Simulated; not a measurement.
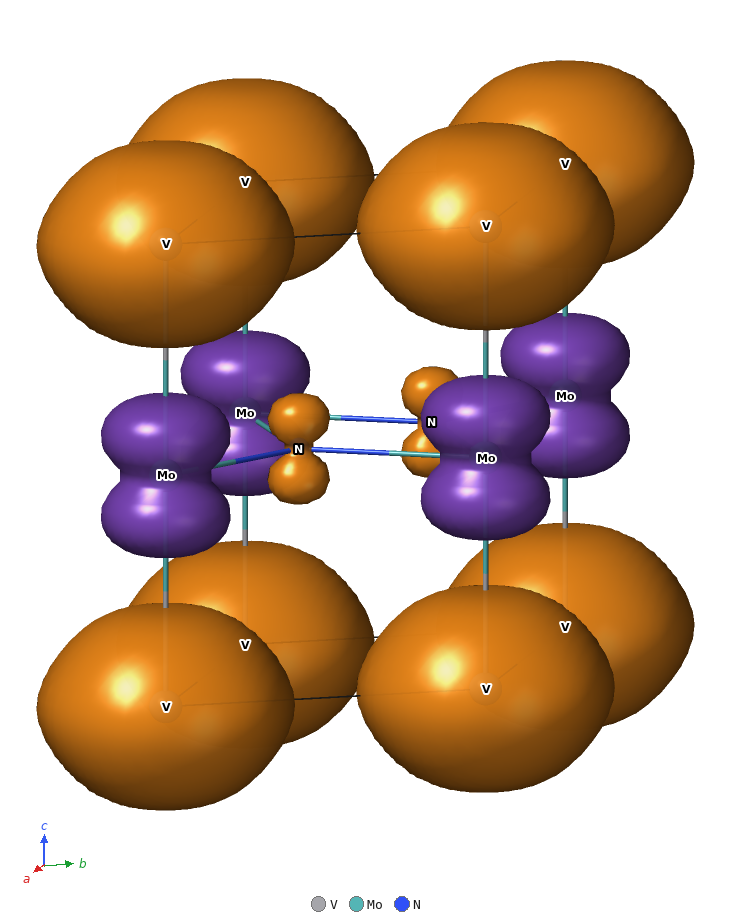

VMoN2. Isosurfaces of the spin density at +0.06 (orange) and −0.06 e/Å³ (purple), seen slightly off an axis. Sticks mark near contacts.

Space group P6/mmm; a structure generated by program, which may or may not match a known phase; spin-polarised.

Level of theory: DFT PBE, scalar-relativistic, plane waves, PAW.

The density is the valence pseudo-density of a PAW calculation; it isn't the true density close to the nuclei.

```
V Mo N
1.0
     3.65669    0.00000    0.00000
    -1.82834    3.16678    0.00000
     0.00000    0.00000    5.17336
V Mo N
1 1 2
Direct
  0.00000 0.00000 0.00000
  0.00000 0.00000 0.50000
  0.33333 0.66667 0.50000
  0.66667 0.33333 0.50000
```

Q: Where is the spin, and how is it ordered?

A: The largest spin moments sit on V: +2.5 μB in one cell of 4 atoms, with smaller moments on other sites: Mo (up to −0.24 μB) and N (up to +0.07 μB): parallel main moments, as they must be, since the calculation's own cell holds one magnetic site. The cell of the calculation (4 atoms) carries 3.1 μB of net spin moment.

The PBE cell relaxation behind this (4 atoms in its input) took 7.2 min (wall time) on one thread of Intel Xeon at 2.5 GHz (Skylake/Cascade Lake), with a peak memory of 0.6 GiB. The host was shared, so the time is rough. The program was a development build.
